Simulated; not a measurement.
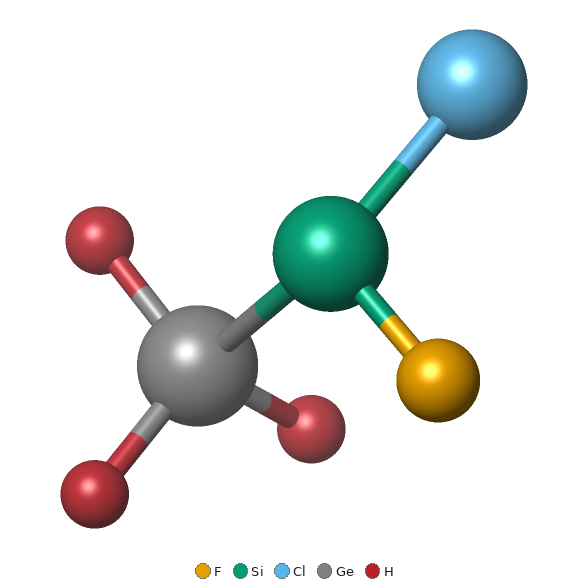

The picture shows the input geometry.

The calculation was set up as follows.

```yaml
crystal:
  periodic: [false, false, false]
  atoms:
    - {symbol: F, position_ang: [-0.879231, -2.020283, 1.003892]}
    - {symbol: Si, position_ang: [0.308713, -0.944602, 1.050122]}
    - {symbol: Cl, position_ang: [1.982362, -1.882642, 0.304648]}
    - {symbol: Ge, position_ang: [-0.255720, 0.900730, -0.385536]}
    - {symbol: H, position_ang: [0.918323, 1.887812, -0.350275]}
    - {symbol: H, position_ang: [-1.521612, 1.580026, 0.154761]}
    - {symbol: H, position_ang: [-0.491434, 0.410759, -1.823410]}
basis:
  gaussian: {orbitals: "6-31G*"}
magnetization: {spin_polarized: true, initial_magnetization: 1}
hamiltonian: {xc: {name: r2SCAN}, dispersion: rvv10}
md: {timestep: 1 fs, n_steps: 50, ensemble: nve, temperature: 500, initial_velocities: maxwell_boltzmann, seed: 200}
```

Command:

```sh
dft run in.yaml --threads 4 --pin off --events-out ev --progress --plain --max-ram 10444MiB
```

What the program printed (its end):

```
mean field -79670.86732586 eV, -2927.8503713721 hartree, gradient 1.6e-5 eV, S^2 0.753393; 1 other end points of the search recorded, 0 dependent functions left out
the calculation of the forces begins
reference -79670.86734045 eV, -2927.8503719080 hartree; 38, 37 occupied and 56, 57 virtual orbitals, 1052 factors
md step    50: t =    50.00 fs  T =   200.6 K  F+E_penalty+E_count = -79670.86732586 eV  E_kin = 0.129641 eV  conserved = -79670.73768514 eV  (33 SCF iters)
Total energy: -79670.86734045 eV, -2927.8503719080 hartree
Atom 0 at    -0.928895    -1.902808     0.891522 Å, force    -0.886037    -0.846246    -0.099472 eV/Å
Atom 1 at     0.321781    -0.949418     1.068966 Å, force     1.071834     1.012280     0.191870 eV/Å
Atom 2 at     2.015993    -1.875715     0.317064 Å, force     0.055283    -0.148846    -0.025632 eV/Å
Atom 3 at    -0.254665     0.870868    -0.368761 Å, force    -0.966380     0.161905     0.367842 eV/Å
Atom 4 at     0.671949     1.857189    -1.038739 Å, force     0.535990     0.013277    -0.148635 eV/Å
Atom 5 at    -1.328353     1.743357     0.330173 Å, force     0.165662    -0.068611     0.173355 eV/Å
Atom 6 at    -1.125122     0.106111    -1.362847 Å, force     0.023650    -0.123760    -0.459328 eV/Å
Dipole moment:    -0.036462     0.293276     0.068062 e Å
```

Self-consistency was reached.

Time and hardware: the calculation behind this (7 atoms in its input) took 3.6 min of wall time on 4 threads of Arm Neoverse V2. The host was shared, and the program was a development build.
